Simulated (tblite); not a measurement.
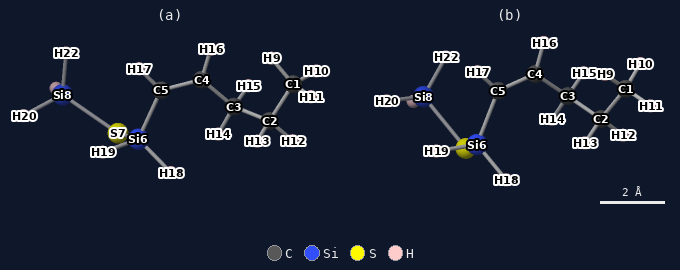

The structure of C$_{5}$H$_{14}$SSi$_{2}$ before (left) and after (right) a relaxation, at one scale.

Style: ball-and-stick. Shown at a tilt.

Level of theory: GFN2-xTB geometry optimisation, gas phase (tblite 0.8.0). 

Question: Describe what moved and what it gained.

Answer: Over 126 geometry steps the energy falls by 13.2 kcal/mol. The atom that moves furthest after the best rigid fit is an H atom (1.28 Å). Largest moves by element: H 1.28 Å, Si 0.68 Å, S 0.60 Å, C 0.49 Å. Among the contacts that change: C–H 1.136 → 1.088 Å, C–Si 1.835 → 1.879 Å, S–Si 2.136 → 2.167 Å, C–C 1.492 → 1.524 Å. Among the angles between lasting bonds that change: S–Si–H 112.5° → 101.9°, Si–S–Si 113.8° → 103.5°, C–Si–H 106.6° → 115.5°. Among other motions, groups turn about C–C by about 25°, C–C by about 25°, C–Si by about 25°. Cost: 2.5 s on 1 thread of Arm Neoverse N1, with other jobs on the host.
